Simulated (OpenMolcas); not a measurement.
Run report: CH3NS, single-point calculation (part 1 of 2)

System: CH3NS, SMILES NC=S.
Method: CASPT2/ANO-RCC-VDZP, DKH2 (OpenMolcas 26.06).

The geometry comes from this level: PBE0-D4/def2-TZVP.

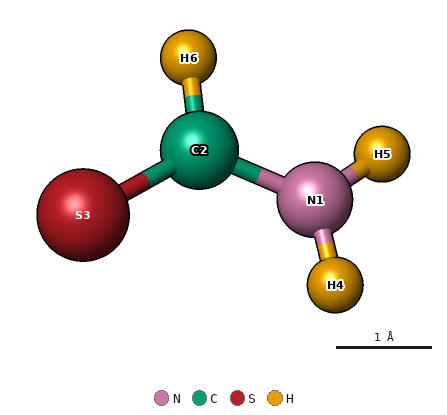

The structure as given in the input (ball-and-stick view, seen at a tilt; atoms are numbered from 1 in the order of the input). Bond lengths as drawn: C–H 1.09 Å, C–N 1.33 Å, C–S 1.63 Å and H–N 1.00 to 1.01 Å.

### Summary

```json
{"quantity": "outcome", "value": "converged"}
{"quantity": "total energy", "value": "−493.209538 hartree"}
{"quantity": "CASSCF energy", "value": "−492.781088 hartree"}
{"quantity": "basis functions", "value": "61"}
{"quantity": "hardware", "value": "1 thread of Arm Neoverse V1, 24 GiB of memory available, shared host"}
{"quantity": "wall time", "value": "6.6 s"}
{"quantity": "peak memory", "value": "0.41 GiB"}
```

### Input file
```
>>> EXPORT MOLCAS_PRINT=2

&GATEWAY
  Coord=geom.xyz
  Basis=ANO-RCC-VDZP
  Group=NoSym

&SEWARD

&RASSCF
  FileOrb=$CurrDir/step2.RasOrb
  Spin=1
  Nactel=4 0 0
  Inactive=14
  Ras2=3
  OrbListing=NoCore
  OrbAppear=Compact

&CASPT2
  IPEA=0.15
  Sig1=0.2
```

### File geom.xyz
```
6

N     -0.636300    -0.048520    -0.353380
C      0.513110     0.141070     0.297200
S      1.569440    -1.020450     0.735440
H     -0.905950    -0.983900    -0.612500
H     -1.239950     0.718840    -0.591650
H      0.699650     1.192950     0.524900
```

Run as:
```bash
export MOLCAS_MEM=1860
pymolcas step14.inp > step14.log
```

### The program's output
```
--- Start Module: gateway ---

                                              &GATEWAY

                       available to each process: 1.9 GB of memory, 1 thread

++    Symmetry information:
      ---------------------

                    Character Table for C1

                             E
                    a        1  x, y, xy, Rz, z, xz, Ry, yz, Rx, I
--

++    Basis set information:
      ----------------------

      Basis set label: N.ANO-RCC...3S2P1D.

      Electronic valence basis set:
      ------------------
      Associated Effective Charge   7.000000 au
      Associated Actual Charge      7.000000 au
      Nuclear Model: Point charge

      Shell  nPrim  nBasis  Cartesian Spherical Contaminant
         s      14       3        X
         p       9       2        X
         d       4       1                 X

      Basis set label: C.ANO-RCC...3S2P1D.

      Electronic valence basis set:
      ------------------
      Associated Effective Charge   6.000000 au
      Associated Actual Charge      6.000000 au
      Nuclear Model: Point charge

      Shell  nPrim  nBasis  Cartesian Spherical Contaminant
         s      14       3        X
         p       9       2        X
         d       4       1                 X

      Basis set label: S.ANO-RCC...4S3P1D.

      Electronic valence basis set:
      ------------------
      Associated Effective Charge  16.000000 au
      Associated Actual Charge     16.000000 au
      Nuclear Model: Point charge

      Shell  nPrim  nBasis  Cartesian Spherical Contaminant
         s      17       4        X
         p      12       3        X
         d       5       1                 X

      Basis set label: H.ANO-RCC...2S1P.

      Electronic valence basis set:
      ------------------
      Associated Effective Charge   1.000000 au
      Associated Actual Charge      1.000000 au
      Nuclear Model: Point charge

      Shell  nPrim  nBasis  Cartesian Spherical Contaminant
         s       8       2        X
         p       4       1        X
--

++    Molecular structure info:
      -------------------------

                    ************************************************
                    **** Cartesian Coordinates / bohr, angstrom ****
                    ************************************************

     Center  Label                x              y              z                     x              y              z
        1      N1              -1.202433      -0.091690      -0.667791             -0.636300      -0.048520      -0.353380
        2      C2               0.969637       0.266584       0.561627              0.513110       0.141070       0.297200
        3      S3               2.965812      -1.928371       1.389780              1.569440      -1.020450       0.735440
        4      H4              -1.711997      -1.859302      -1.157457             -0.905950      -0.983900      -0.612500
        5      H5              -2.343166       1.358411      -1.118056             -1.239950       0.718840      -0.591650
        6      H6               1.322147       2.254349       0.991917              0.699650       1.192950       0.524900

                    ***************************************
                    *    InterNuclear Distances / bohr    *
                    ***************************************

               1 N1            2 C2            3 S3            4 H4            5 H5            6 H6
    1 N1       0.000000
    2 C2       2.521451        0.000000
    3 S3       4.998126        3.080321        0.000000
    4 H4       1.903649        3.829596        5.326827        0.000000
    5 H5       1.899158        3.871445        6.728850        3.279268        0.000000
    6 H6       3.825184        2.064128        4.511660        5.545084        4.323102        0.000000

                    *******************************************
                    *    InterNuclear Distances / angstrom    *
                    *******************************************

               1 N1            2 C2            3 S3            4 H4            5 H5            6 H6
    1 N1       0.000000
    2 C2       1.334295        0.000000
    3 S3       2.644894        1.630036        0.000000
    4 H4       1.007368        2.026535        2.818836        0.000000
    5 H5       1.004991        2.048681        3.560754        1.735314        0.000000
    6 H6       2.024200        1.092289        2.387468        2.934332        2.287687        0.000000

                    **************************************
                    *    Valence Bond Angles / degree    *
                    **************************************
                          Atom centers                 Phi
                      2 C2       1 N1       4 H4       119.21
                      2 C2       1 N1       5 H5       121.64
                      4 H4       1 N1       5 H5       119.16
                      1 N1       2 C2       6 H6       112.68

           ***************************************************************
           *              Valence Dihedral Angles / degree               *
           ***************************************************************
                    Atom centers                       Phi1     Phi2     Theta
           4 H4       1 N1       2 C2       6 H6        119.21   112.68  -180.00
           5 H5       1 N1       2 C2       6 H6        121.64   112.68     0.02
--

            Nuclear Potential Energy             95.09182988 au

--- Stop Module: gateway /rc=_RC_ALL_IS_WELL_ ---

--- Start Module: seward ---

                                              &SEWARD

                       available to each process: 1.9 GB of memory, 1 thread

               SEWARD will generate:
                  Multipole Moment integrals up to order  2
                  Kinetic Energy integrals
                  Nuclear Attraction integrals (point charge)
                  One-Electron Hamiltonian integrals
                  Velocity integrals
                  Relativistic Douglas-Kroll-Hess integrals:
                    - Parametrization         : EXP
                    - DKH order of Hamiltonian: 2
                    - DKH order of Properties : 0
                         - multipole moment operators
                         - electric potential operators
                         - contact operators
                  Orbital angular momentum around (  1.4241  -0.9504   0.6644 )
                  Velocity quadrupole around (  1.4241  -0.9504   0.6644 )
                  Atomic mean-field integrals
                  Two-Electron Repulsion integrals

                   Integrals are discarded if absolute value <: 1.00E-14
                   Integral cutoff threshold is set to       <: 1.00E-16

            Nuclear Potential Energy             95.09182988 au

      Basis set specifications :
      Symmetry species         a
      Basis functions           61

--- Stop Module: seward /rc=_RC_ALL_IS_WELL_ ---
--- Module seward spent 4 seconds ---

--- Start Module: rasscf ---

                                              &RASSCF

                       available to each process: 1.9 GB of memory, 1 thread

      Header of the ONEINT file:
      --------------------------

      OrdInt status: non-squared

      Cartesian coordinates in angstrom:
      -----------------------------------------------------
      No.  Label        X            Y            Z
      -----------------------------------------------------
       1   N1        -0.63630000  -0.04852000  -0.35338000
       2   C2         0.51311000   0.14107000   0.29720000
       3   S3         1.56944000  -1.02045000   0.73544000
       4   H4        -0.90595000  -0.98390000  -0.61250000
       5   H5        -1.23995000   0.71884000  -0.59165000
       6   H6         0.69965000   1.19295000   0.52490000
      -----------------------------------------------------
      Nuclear repulsion energy =   95.09182988

++    Wave function specifications:
      -----------------------------

      Number of closed shell electrons          28
      Number of electrons in active shells       4
      Max number of holes in RAS1 space          0
      Max nr of electrons in RAS3 space          0
      Number of inactive orbitals               14
      Number of active orbitals                  3
      Number of secondary orbitals              44
      Spin quantum number                      0.0
      State symmetry                             1
--

++    Orbital specifications:
      -----------------------

      Symmetry species                           1
                                                 a
      Frozen orbitals                            0
      Inactive orbitals                         14
      Active orbitals                            3
      RAS1 orbitals                              0
      RAS2 orbitals                              3
      RAS3 orbitals                              0
      Secondary orbitals                        44
      Deleted orbitals                           0
      Number of basis functions                 61
--

++    CI expansion specifications:
      ----------------------------

      Number of CSFs                             6
      Number of spin combinations                6
      Number of determinants                     9
      Number of root(s) required                 1
      Root chosen for geometry opt.              1
      CI root used                               1

      highest root included in the CI            1
      max. size of the explicit Hamiltonian      6
--

++    Optimization specifications:
      ----------------------------

      RASSCF algorithm: Conventional
      Maximum number of macro iterations       200
      Maximum number of SX iterations          100
      Threshold for RASSCF energy            1.000E-08
      Threshold for max MO rotation          1.000E-01
      Threshold for max BLB element          1.000E-04
      Level shift parameter                  5.000E-01
      Make Quasi-Newton update
--

      The MO-coefficients are taken from the file:
      step2.RasOrb
      Title: RASSCF average (pseudo-natural) orbitals

      Total molecular charge    0.00

      ************************************************************************************************************************
      *                                            Wave function control section                                             *
      ************************************************************************************************************************

                                         RASSCF iterations: Energy and convergence statistics
                                         ----------------------------------------------------

          iter iter root      energy       change     param      element    value   shift minimum  type update hh:mm:ss
 Nr of preliminary CI iterations:   1
        1   1    3    1  -492.78108816    0.00E+00  -1.48E-05   13  25 1  7.40E-06   0.10   0.00    SX    NO    0:00:00
        2   1    3    1  -492.78108816   -2.75E-10   1.52E-05   16  32 1 -1.43E-06   0.10   0.00    SX    NO    0:00:00
        3   1    3    1  -492.78108816   -4.34E-11  -1.55E-05   13  25 1  2.54E-06   0.10   0.00    SX    NO    0:00:00
        4   1    3    1  -492.78108816   -4.40E-11   1.59E-05   16  32 1 -6.56E-07   0.10   0.00    SX    NO    0:00:00
      Convergence after  4 iterations
        5   1    3    1  -492.78108816   -1.50E-11   1.59E-05   13  25 1  9.62E-07   0.10   0.00    SX    NO    0:00:00

      ************************************************************************************************************************
                                                      Wave function printout:
                       occupation of active orbitals, and spin coupling of open shells (u,d: Spin up or down)
      ************************************************************************************************************************

      Note: transformation to natural orbitals
      has been made, which may change the order of the CSFs.

      printout of CI-coefficients larger than  0.05 for root  1
      energy=    -492.781088
      conf/sym  111     Coeff  Weight
             1  220  -0.98479 0.96981
             3  202   0.05745 0.00330
             6  022   0.16399 0.02689

      Natural orbitals and occupation numbers for root  1
      sym 1:   1.946213   1.993398   0.060389

      ************************************************************************************************************************
      *                                                    Final results                                                     *
      ************************************************************************************************************************

++    Final optimization conditions:
      ------------------------------
```
